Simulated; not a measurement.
C8H21AlSe (Al(SeMe2)Et3)

Input file:

```
crystal:
  periodic: [false, false, false]
  atoms:
    - {symbol: Al, position_ang: [-0.080232, 0.090232, -0.591340]}
    - {symbol: Se, position_ang: [0.008816, -0.032041, 2.048445]}
    - {symbol: C, position_ang: [1.539677, 1.158270, 2.331876]}
    - {symbol: C, position_ang: [0.950663, -1.741841, 2.215667]}
    - {symbol: H, position_ang: [2.343916, 0.909855, 1.615429]}
    - {symbol: H, position_ang: [1.890998, 1.072687, 3.376689]}
    - {symbol: H, position_ang: [1.175789, 2.184846, 2.139497]}
    - {symbol: H, position_ang: [1.781090, -1.785558, 1.487035]}
    - {symbol: H, position_ang: [1.318502, -1.864760, 3.250985]}
    - {symbol: H, position_ang: [0.209958, -2.529082, 1.982137]}
    - {symbol: C, position_ang: [1.848436, -0.102357, -1.115047]}
    - {symbol: C, position_ang: [2.011946, -0.275444, -2.638127]}
    - {symbol: H, position_ang: [2.319076, -0.972546, -0.599966]}
    - {symbol: H, position_ang: [2.431038, 0.788437, -0.784058]}
    - {symbol: H, position_ang: [3.072262, -0.382448, -2.959228]}
    - {symbol: H, position_ang: [1.474920, -1.174833, -3.009838]}
    - {symbol: H, position_ang: [1.599032, 0.591822, -3.197896]}
    - {symbol: C, position_ang: [-0.863482, 1.925994, -0.769035]}
    - {symbol: C, position_ang: [-2.061455, 2.293160, 0.122580]}
    - {symbol: H, position_ang: [-1.154762, 2.040014, -1.840751]}
    - {symbol: H, position_ang: [-0.044685, 2.670686, -0.630361]}
    - {symbol: H, position_ang: [-2.453908, 3.317306, -0.066558]}
    - {symbol: H, position_ang: [-2.913545, 1.593698, -0.016272]}
    - {symbol: H, position_ang: [-1.806511, 2.252168, 1.206033]}
    - {symbol: C, position_ang: [-1.218878, -1.530189, -0.893054]}
    - {symbol: C, position_ang: [-2.565660, -1.607973, -0.156561]}
    - {symbol: H, position_ang: [-0.606465, -2.435349, -0.669090]}
    - {symbol: H, position_ang: [-1.396383, -1.592723, -1.993001]}
    - {symbol: H, position_ang: [-3.138472, -2.536281, -0.377391]}
    - {symbol: H, position_ang: [-2.444400, -1.570410, 0.949720]}
    - {symbol: H, position_ang: [-3.227311, -0.755332, -0.418528]}
basis:
  gaussian: {orbitals: def2-TZVP, initial_orbitals: start.molden}
hamiltonian: {xc: pbe0, dispersion: d4}
scf: {omitted_lower_state_checks: [starts]}
output: {orbitals: {seedname: orbitals}}
```

Run with:

```sh
dft run in.yaml --threads 4 --pin off --events-out ev --progress --plain --max-ram 6963MiB
```

Geometry: PBE-D4/def2-SVP.

The calculation used an electronic-structure code, RKS PBE0-D4/def2-TZVP.

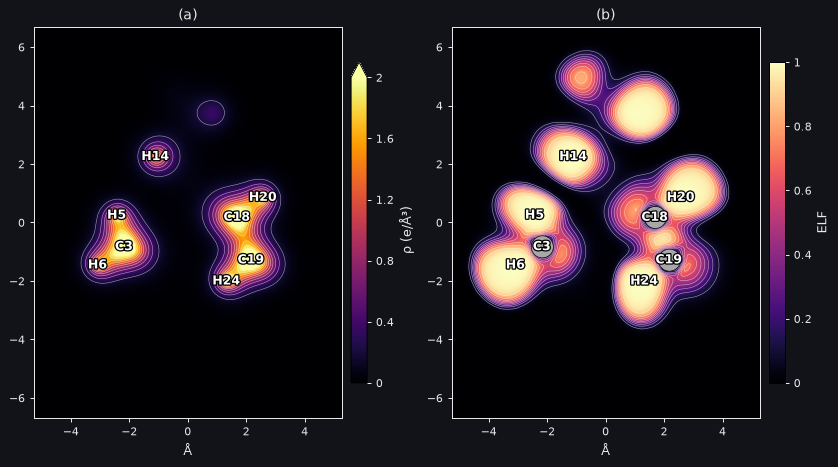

Figure 1. (a) total electron density; (b) electron localisation function on the plane of atoms C18, C19 and H24. Grey discs cover the atomic cores in the ELF map.

What do the fields say about this system?

Answer. The section cuts through C and H sites. C–C (1.54 Å): the density is about 1.6 e/Å³ at the midpoint; the ELF peaks at about 0.95 between the atoms; localised, covalent bonding. C–H (1.11 Å): ρ is about 2 e/Å³ halfway; the ELF climbs to about 1 towards the hydrogen, as it does in any bond to H: a covalent bond by its length.

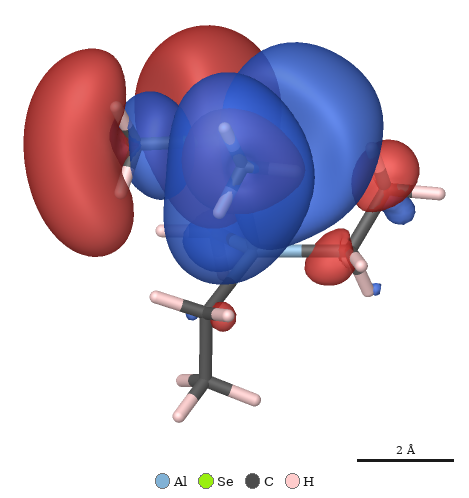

Figure 2. One frontier orbital at ±0.04 Å⁻³ᐟ² (blue and red are the two phases), seen at an oblique angle.

Which orbital is it: HOMO or LUMO?

Answer. The LUMO, at −0.43 eV. By Hirshfeld shares it lies mainly on Se2 (about 45 %), C3 (about 15 %) and C4 (about 10 %).

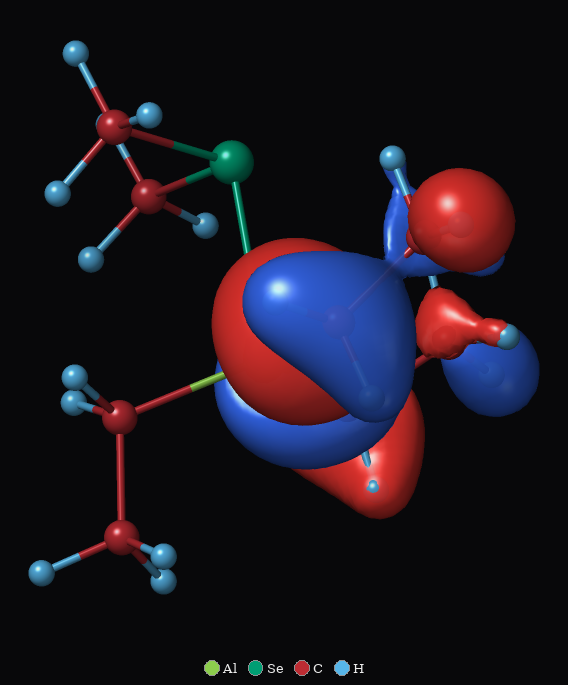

Figure 3. The HOMO at ±0.1 Å⁻³ᐟ² (red and blue are the two phases), seen at a tilt.

Where does this orbital lie, and at what energy?

Answer. Its weight (Hirshfeld) is mainly on C18 (about 30 %), C25 (about 25 %) and Al1 (about 15 %). Its energy is −6.38 eV.

The PBE0-D4/def2-TZVP single point behind this (31 atoms in its input) needed 63 s of wall time on 4 threads of AMD EPYC. The host was shared, so the time is rough. The program was a development build.
